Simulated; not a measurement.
A series of calculations on AlPH₅Cl

### Relaxation

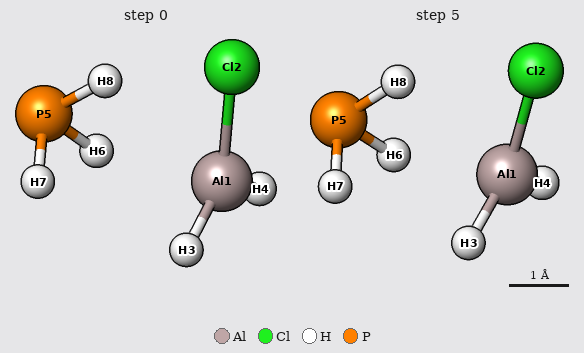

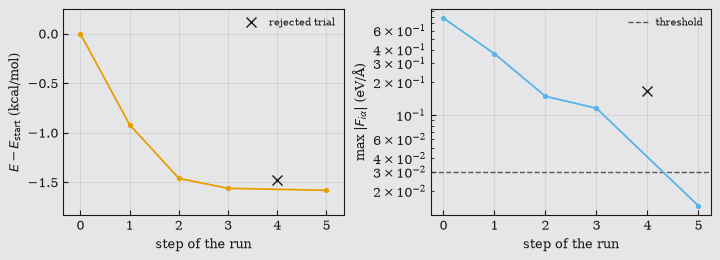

First and last geometry of a relaxation of AlPH₅Cl, with the history of the run. A ball-and-stick model, seen at a tilt.

The run was meant to prepare an end point of a later path (reaction) calculation, from a guessed geometry; whether the relaxed structure still is that end point isn't judged here.

Computed with RKS revPBE-D4/def2-SVP.

The input:
```yaml
crystal:
  periodic: [false, false, false]
  atoms:
    - { symbol: Al, position_ang: [0.027144, 0.093097, 0.093826] }
    - { symbol: Cl, position_ang: [-0.116406, 0.602512, 2.232805] }
    - { symbol: H, position_ang: [1.479058, 0.102147, -0.554352] }
    - { symbol: H, position_ang: [-1.345838, -0.08818, -0.687507] }
    - { symbol: P, position_ang: [0.200753, -3.201773, 1.182592] }
    - { symbol: H, position_ang: [-0.69376, -2.855101, 0.104684] }
    - { symbol: H, position_ang: [1.372292, -2.774826, 0.461001] }
    - { symbol: H, position_ang: [0.045758, -1.938876, 1.83885] }
basis:
  gaussian: { orbitals: def2-SVP }
hamiltonian:
  xc: revpbe
  dispersion: d4
relax:
  f_tol: 0.03
  max_steps: 50
output:
  orbitals: {}
```

Launched with:
```bash
dft run input.yaml --threads 2 --pin off --max-ram 3072MiB --backend cpu --events-out ev --progress --plain --runs-dir out
```

> Read the history and describe the run.

It converged. The largest move after the best rigid fit is that of Cl2, 0.23 Å. Largest moves by element: Cl 0.23 Å, H 0.21 Å, Al 0.16 Å, P 0.11 Å. Among the contacts that change: Al1–P5 3.474 → 3.262 Å, Al1–Cl2 2.203 → 2.144 Å, P5–H8 1.432 → 1.447 Å. The energy falls by 1.58 kcal/mol in 4 accepted moves (5 points after the start). Largest force component: 0.78 eV/Å at the start, 0.015 eV/Å at the end. The line search rejected the trial step at point 4 of the run, counted from 0.

Limits of the set-up: the start holds two separate molecules, 2.6 Å apart at their closest, whose relative position is a soft coordinate.

### Relaxation

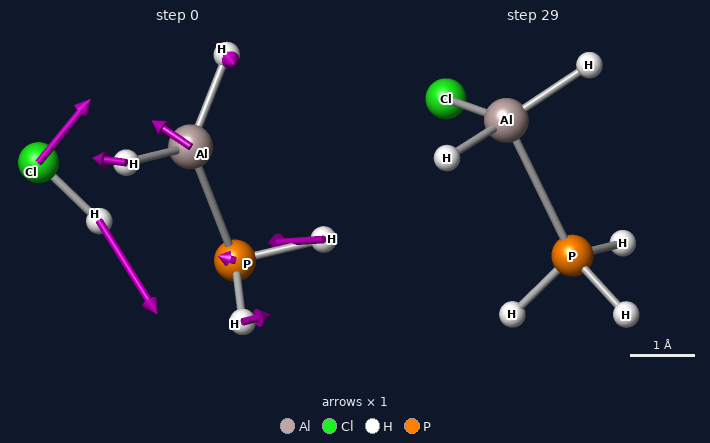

The structure of AlPH5Cl before (left) and after (right) a relaxation, at one scale. The purple arrows give the displacements, at their true length.

Style: ball-and-stick. Shown from a free direction.

The run was meant to prepare an end point of a later path (reaction) calculation, from a guessed geometry; whether the relaxed structure still is that end point isn't judged here.

These are results of RKS revPBE-D4/def2-SVP, not measurements.

The input:
```yaml
crystal:
  periodic: [false, false, false]
  atoms:
    - { symbol: Al, position_ang: [0.099438, -0.55453, -0.362818] }
    - { symbol: Cl, position_ang: [-0.099743, 0.2924, 2.947969] }
    - { symbol: H, position_ang: [1.453292, 0.253664, -0.624381] }
    - { symbol: H, position_ang: [-1.336055, -0.028505, -0.831279] }
    - { symbol: P, position_ang: [0.200504, -2.584049, 0.716919] }
    - { symbol: H, position_ang: [-0.708446, -3.318651, -0.12043] }
    - { symbol: H, position_ang: [1.413791, -3.077635, 0.127623] }
    - { symbol: H, position_ang: [-0.053781, -1.043693, 2.818297] }
basis:
  gaussian: { orbitals: def2-SVP }
hamiltonian:
  xc: revpbe
  dispersion: d4
relax:
  f_tol: 0.03
  max_steps: 50
```

Command:
```bash
dft run input.yaml --threads 2 --pin off --max-ram 3072MiB --backend cpu --events-out ev --progress --plain --runs-dir out
```

Summarise the run.

Answer. H8 moves most after the best rigid fit: 1.97 Å. By element the largest moves are H 1.97 Å, Cl 1.33 Å, Al 0.78 Å, P 0.30 Å. Some distances before and after: Cl2–H8 1.343 → 3.585 Å, Al1–Cl2 3.423 → 2.174 Å, P5–H8 2.618 → 1.427 Å, Al1–P5 2.301 → 2.550 Å. New bonds form, among them: Al1–Cl2 (3.42 → 2.17 Å), P5–H8 (2.62 → 1.43 Å). Bonds break, among them: Cl2–H8 (1.34 → 3.58 Å). Among the angles between lasting bonds that change: Al1–P5–H7 98.5° → 127.4°, H3–Al1–P5 119.1° → 101.0°, H4–Al1–P5 117.8° → 101.0°. After 25 accepted moves (29 points after the start) the energy has fallen by 1.623 eV. Largest force component: 0.85 eV/Å at the start, 0.0031 eV/Å at the end. The line search rejected the trial steps at points 3, 19, 23, 26 of the run, counted from 0. The forces were under the threshold at step 20 (counted from 0), but the run went on from there. Cost: 52 s on 2 threads of Intel(R) Xeon(R) Platinum 8259CL CPU @ 2.50GHz (Skylake/Cascade Lake), with other jobs on the host, peak memory 0.17 GiB.

Limits of the set-up: the start holds two separate molecules, 2.6 Å apart at their closest, whose relative position is a soft coordinate.

### Path

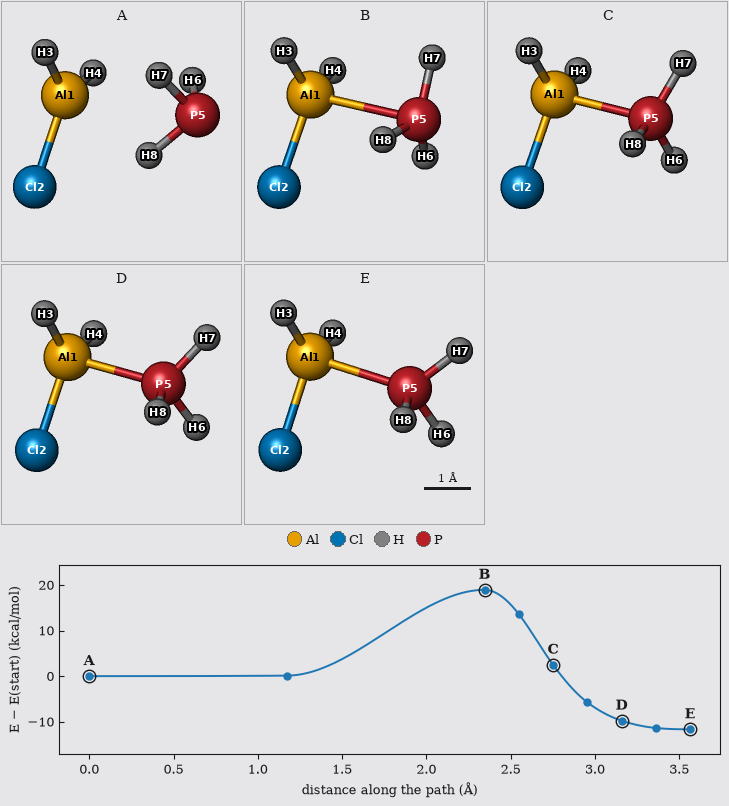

A nudged-elastic-band calculation for AlPH5Cl, made up at the start of AlH2Cl and PH$_{3}$. Images are numbered from 0 (start) to 8 (end). Frames A to E are images 0, 2, 4, 6, 8. The picture is a ball-and-stick view, seen at a tilt.

The calculation used an electronic-structure code, RKS revPBE-D4/def2-SVP. Set-up: 7 movable images; climbing image; force threshold 0.05 eV/Å; iteration limit 60; starting path through a guess of the saddle point.

Q: What happens along the path, and what is the barrier?

A: The highest point, image 2, lies 18.9 kcal/mol above the start and 30.6 kcal/mol above the end; the end is at −11.7 kcal/mol relative to the start. Forming: Al1–P5 (3.26 → 2.71 at the top → 2.55 Å). The band converged in 38 iterations. The largest component of the band force went from 6.1 to 0.033 eV/Å. The climbing image converged on the top of the path. Its vibrational analysis gives one imaginary mode (895i cm⁻¹), as a transition state must have.

Limits of the set-up: the start holds two separate molecules, 2.5 Å apart at their closest, whose relative position is a soft coordinate.
